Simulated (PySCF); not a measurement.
# C$_{5}$H$_{9}$NSi: what the fields show

The calculation's input:

```
{"job": {"kind": "uv", "xc": "wB97X-D", "basis": "def2-SVPD", "ip": true, "dynamic": true}, "charge": 0, "multiplicity": 1}
C      0.871305     1.169081     2.183838
C      0.938842     0.214171     1.438718
C      0.985606    -0.920492     0.554354
C      1.595926    -0.809233    -0.817128
C      0.108956    -0.958467    -0.692765
Si    -1.049495     0.468789    -1.059866
N     -2.275077     0.513633     0.161419
H      0.836806     2.020140     2.838158
H      1.122512    -1.878191     1.068063
H      2.181880    -1.661931    -1.169447
H      1.993694     0.167814    -1.106359
H     -0.294716    -1.953296    -0.911251
H     -1.740204     0.249740    -2.368345
H     -0.196277     1.697741    -1.199335
H     -3.123982     1.040426    -0.012334
H     -1.962593     0.647674     1.118870
```

Run with:

```sh
OMP_NUM_THREADS=1 python probes_run.py task.json out
```

Geometry: PBE0-D3(BJ)/def2-SVP.

These are results of wB97X-D/def2-SVPD, SCF density, gas phase (PySCF 2.14.0), not measurements.

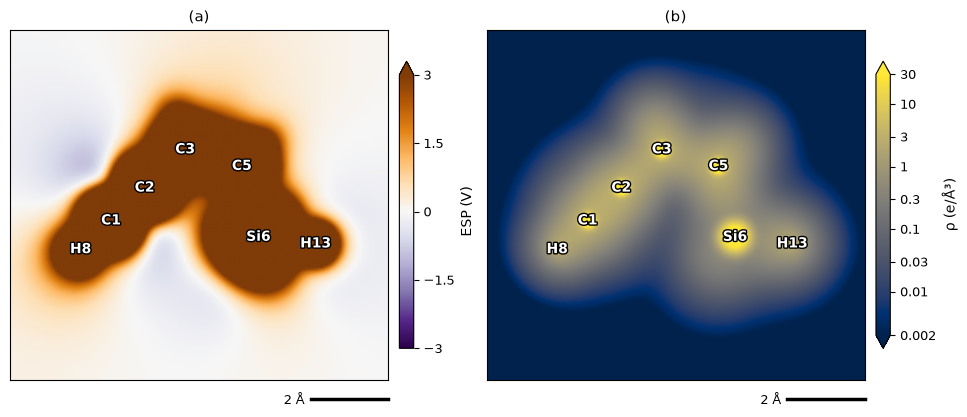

Figure 1. (a) electrostatic potential; (b) electron density on the plane of atoms C3, C5 and Si6.

Q: Interpret the plot.

A:
- The plane passes through C, Si and H nuclei.
- C–C (1.21 Å): ρ at the midpoint is about 2.6 e/Å³.
- C–Si (1.87 Å): ρ at the midpoint is about 0.97 e/Å³.
- C–H (1.07 Å): ρ at the midpoint is about 2 e/Å³.
- Si–H (1.50 Å): ρ is about 0.76 e/Å³ halfway.
- In this plane, outside the dense part of the molecule, the potential is most negative (−0.9 V) near C1.

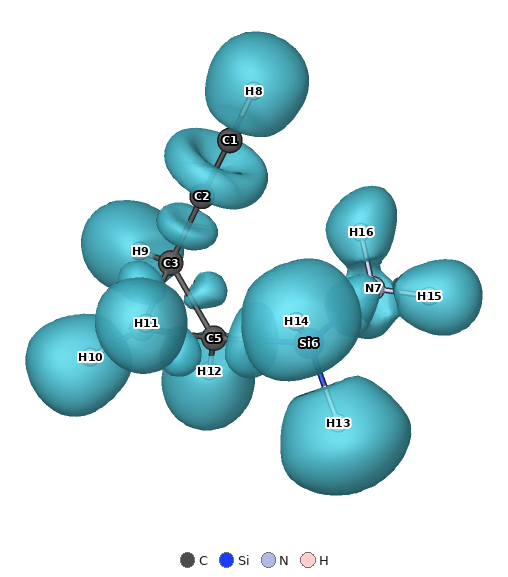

Figure 2. Isosurface of the electron localisation function at 0.8 (cyan), seen across its widest extent. Only the valence region is drawn (cores and ρ < 0.01 e/Å³ removed).

Q: Identify the bonds, lone pairs and shells in this picture.

A: The surface consists of five regions between bonded C–C atoms (shared pairs), one region between bonded C–Si atoms (shared pairs), seven regions around hydrogen nuclei and one joined region spread over several atoms (H, N), in which their bonds and any lone pairs are merged. Along the contacts the grid gives the following. C–C (1.21 Å): the ELF peaks at about 0.85 between the atoms (a short, multiple covalent bond). Si–N (1.73 Å): the ELF peaks at about 0.90 between the atoms: a polar covalent bond.

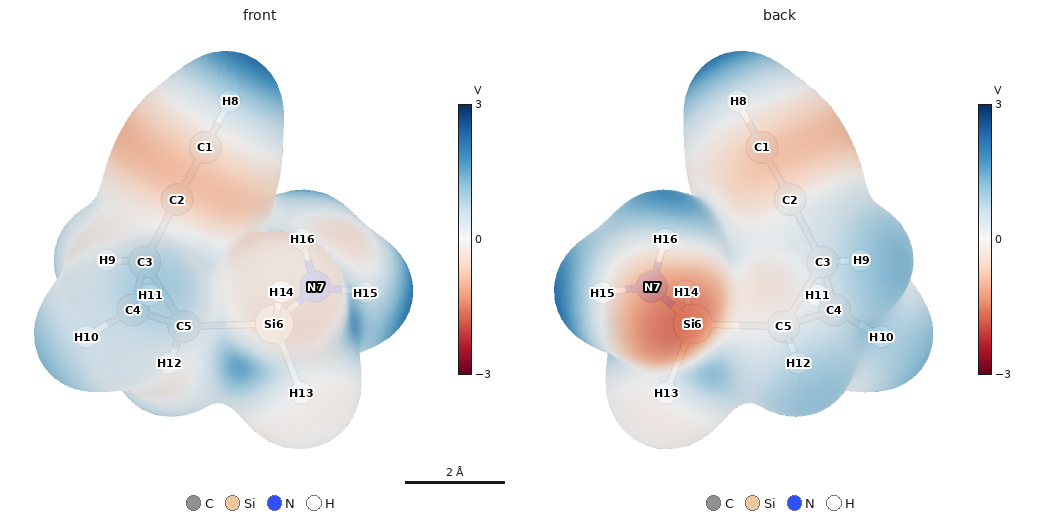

Figure 3. The electrostatic potential painted on the density surface at 0.004 e/bohr³, seen from the front and from behind; red is negative and blue positive.

Q: Where is the surface potential most negative and most positive?

A: The most negative region (about −1.7 V, or −39 kcal/mol for a unit charge) lies over N7, the most positive (about +2.1 V, or +48 kcal/mol for a unit charge) over H8 and H15. N7 is a likely acceptor of a hydrogen bond.

Q: What dipole moment does the calculation give?

A: Its dipole moment is 0.29 D.

The TDDFT wB97X-D/def2-SVPD run behind this (16 atoms in its input) took 7.6 min (wall time) on one thread of Arm Neoverse N1, with a peak memory of 0.96 GiB. The host was shared with other jobs.
